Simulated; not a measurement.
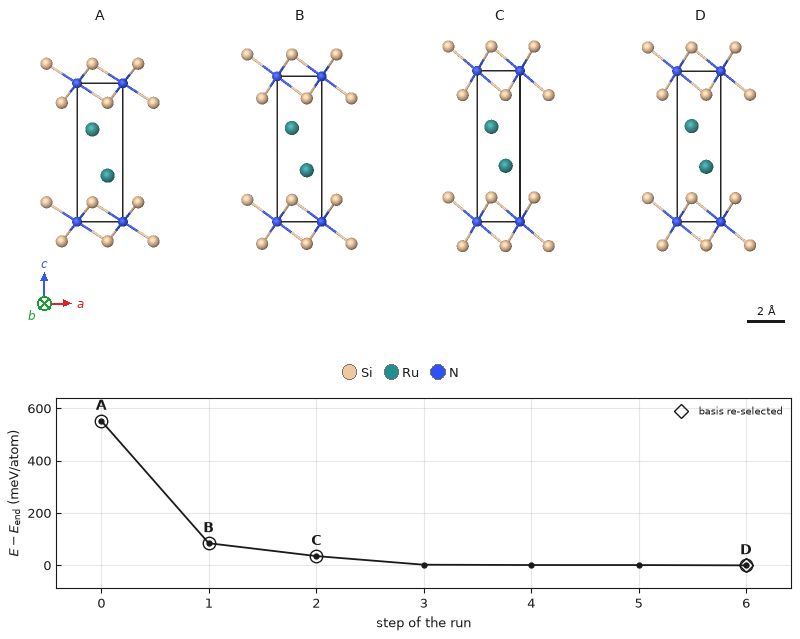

Frames of a relaxation of crystalline Si₂Ru₂N (a generated structure, set up in P-3m1) (coarse preliminary run), marked on the history of the run. Style: ball-and-stick. Shown: the cell of the calculation, along the b axis.

These are results of DFT PBE, scalar-relativistic, plane waves, PAW, not measurements.

Input file:
```yaml
crystal:
  lattice:
    - [2.94304625, 0.0, 0.0]
    - [-1.47152312, 2.54875281, 0.0]
    - [0.0, 0.0, 7.69477388]
  atoms:
    - { symbol: Si, position: [0.33333333, 0.66666667, 0.141] }
    - { symbol: Si, position: [0.66666667, 0.33333333, 0.859] }
    - { symbol: Ru, position: [0.33333333, 0.66666667, 0.667], spin: 1.0 }
    - { symbol: Ru, position: [0.66666667, 0.33333333, 0.333], spin: 1.0 }
    - { symbol: "N", position: [0.0, 0.0, 0.0] }
basis:
  ecutwfc: 420
kpoints:
  mp_grid: { grid: [6, 6, 2] }
hamiltonian:
  xc: pbe
scf:
  occupations: { method: gaussian, width: 0.1 }
  lower_state_search: "off"
output:
  forces: true
  stress: true
  eigenvalues: true
  populations: true
magnetization:
  spin_polarized: true
relax:
  adjacent_minimum: "off"
  f_tol: 0.04
  max_steps: 70
  cell: { stress_tol: 0.4 }
```

Command:
```bash
dft run input.yaml --threads 1 --pin off --max-ram 2560MiB --backend cpu --events-out ev --progress --plain --runs-dir out
```

Q: Describe the path.

A: After 5 accepted moves (6 points after the start) the energy has fallen by 552 meV per atom. The largest force component goes from 5.2 to 0.0069 eV/Å. The pressure goes from 19.59 to 0.02 GPa. The SCF was repeated once at an unchanged geometry on a basis and grid sized afresh for the cell, which shifted the energy by 1.2 meV per atom at most. The largest moves relative to the cell, 0.27 Å, are those of Ru3 and Ru4. Ru4 goes along +c. By element the largest moves are Ru 0.27 Å, Si 0.13 Å. N stays in place. The drawn cell changes as follows: a = b 2.943 → 2.810 Å (−4.5 %), c 7.695 → 8.369 Å (+8.8 %); the volume changes by −0.9 %. Near-neighbour distances that change, for instance: Si1–Si2 2.756 → 3.084 Å, Ru3–Ru4 3.081 → 2.782 Å, Ru3–Ru3 2.943 → 2.810 Å, Si1–Ru4 2.252 → 2.381 Å. Bond angles that change, for instance: N5–Si1–N5 93.8° → 84.7°, Si1–N5–Si1 93.8° → 84.7°, Si1–N5–Si2 86.2° → 95.3°. The space group stays P-3m1 (No. 164). The program noted that the starting moments weren't kept. The run may lie on a higher electronic state than the lowest, so the end point isn't shown to be the ground-state structure. The run took 87 s on 1 thread of Intel(R) Xeon(R) Processor @ 2.50GHz (Skylake/Cascade Lake) (shared host), peak memory 0.37 GiB. Energy changes below include the shifts from bases selected anew. From step 0 to 1: Ru atoms move most (0.17 Å), volume −0.8 %, energy −468 meV per atom. From step 1 to 2: Ru atoms move most (0.14 Å), volume −3.6 %, energy −49.2 meV per atom. From step 2 to 6: Ru atoms move most (0.05 Å), volume +3.7 %, energy −35.4 meV per atom.

```
step  E − E(0), meV/atom  largest force component, eV/Å  pressure, GPa  volume, Å³/atom                      note
   0                0.00                         5.1761          19.59           11.544                          
   1             -467.83                         1.7749           4.77           11.454                          
   2             -517.03                         1.1961           9.49           11.039                          
   3             -550.04                         0.2176          -0.15           11.451                          
   4             -551.23                         0.0625           0.43           11.421                          
   5             -551.29                         0.0061          -0.13           11.444                          
   6             -552.47                         0.0069           0.02           11.444  same geometry, new basis
```

Limits of the set-up: the k-point mesh may be coarse for a cell with partly filled bands; without a dispersion correction the spacing of layers or molecules that only dispersion holds together is unreliable.
